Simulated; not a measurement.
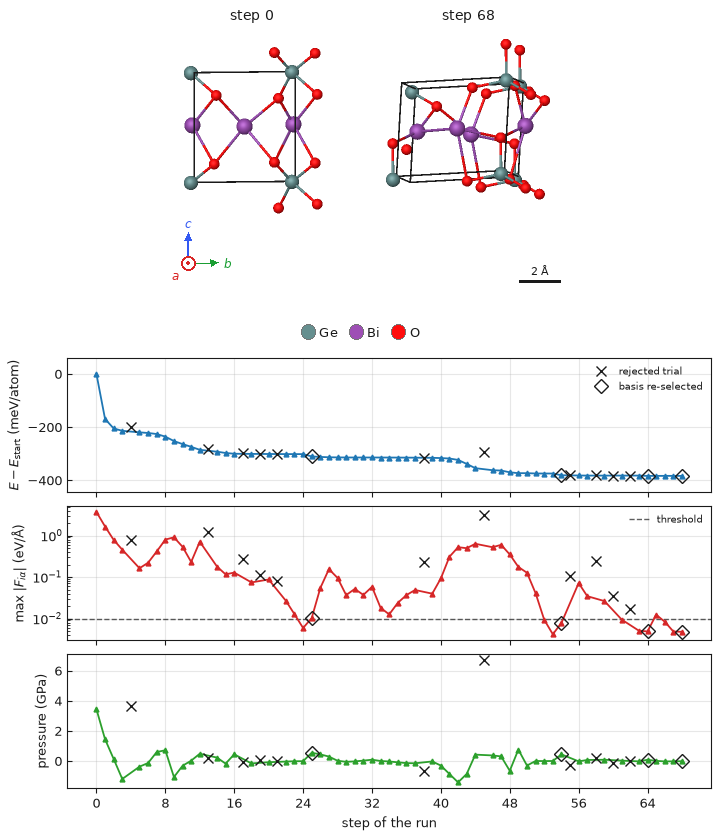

First and last geometry of a relaxation of solid GeBi2O4 (built on the CdIn2Se4-111 type type), with the history of the run. A ball-and-stick model of the cell of the calculation, reduced to other axes, seen along the a axis. Lengths and directions refer to the drawn axes.

Case: shaken.

Method: DFT, PBEsol, plane waves, PAW. Settings: plane-wave cutoff 420 eV; k-point mesh 4 × 4 × 4; occupations fermi dirac; smearing width 0.05 eV; no spin polarisation; cell and atoms relaxed; force threshold 0.01 eV/Å; at most 120 steps.

Q: Did the run converge, and what did it change?

A: It converged. The atom that moves furthest relative to the cell is an O atom (1.92 Å along [2 −3 2]). By element the largest moves are O 1.92 Å, Bi 0.69 Å, Ge 0.17 Å. The volume changes by −6.9 %, with a 4.956 → 5.241 Å (+5.7 %), b 4.974 → 5.359 Å (+7.8 %), c 5.403 → 4.626 Å (−14.4 %), α 89.4° → 84.3°, β 89.6° → 82.7°, γ 89.4° → 103.9°. Among the contacts that change: Bi–O 2.645 → 4.642 Å, Bi–O 4.054 → 2.164 Å, Bi–O 2.459 → 4.287 Å, Bi–O 4.034 → 2.416 Å. New near contacts form, among them: Bi–O (4.03 → 2.42 Å), Bi–O (4.05 → 2.16 Å). Near contacts open, among them: Bi–O (2.46 → 4.29 Å). Bond angles that change, for instance: O–Bi–O 126.4° → 161.7°, O–Bi–O 107.6° → 80.9°, O–Bi–O 101.8° → 80.8°. The space group stays P1 (No. 1). The energy falls by 383 meV per atom in 53 accepted moves (68 points after the start). Largest force component: 3.7 eV/Å at the start, 0.0048 eV/Å at the end. Pressure: 3.45 GPa at the start and 0.00 GPa at the end. The line search rejected the trial steps at points 4, 13, 17, 19, 21, 38, 45, 55 and more of the run, counted from 0. The SCF was repeated 4 times at an unchanged geometry on a basis and grid sized afresh for the cell, which shifted the energy by 8.8 meV per atom at most. The run took 7.9 min on 4 threads of Arm Neoverse V1, with other jobs on the host, peak memory 0.57 GiB.
